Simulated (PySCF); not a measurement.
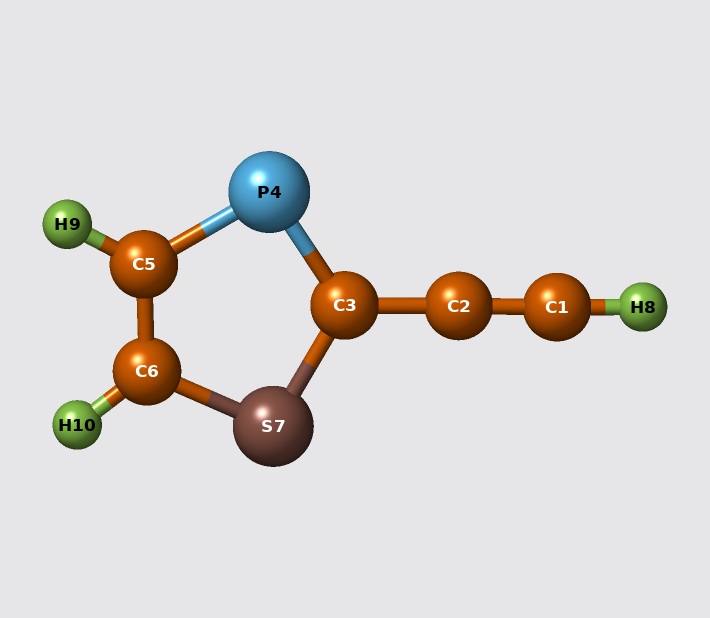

Every bond is drawn as one stick. Computed geometry: GFN2-xTB optimisation. No frequency run is at hand to confirm it as a minimum. Method: PBE0/pcSseg-1 (PySCF 2.14.0).

List the Mayer bond orders of C1–C2, C1–H8, C2–C3, C3–P4, C3–S7, P4–C5, C5–C6, C5–H9, C6–S7, C6–H10.

```
  bond  Mayer order  length (Å)
 C1–C2         2.25       1.204
 C1–H8         1.15       1.049
 C2–C3         1.06       1.396
 C3–P4         1.38       1.727
 C3–S7         1.16       1.740
 P4–C5         1.14       1.765
 C5–C6         1.61       1.353
 C5–H9         0.95       1.079
 C6–S7         1.17       1.713
C6–H10         0.94       1.076
```

The geometry is semi-empirical. Around P such bond lengths and angles can be off by a tenth of an ångström or more and by several degrees, and values that hang on the shape move with them.

The PBE0/pcSseg-1 NMR shielding run behind this (10 atoms in its input) took 12 s of wall time on one thread (processor not recorded).
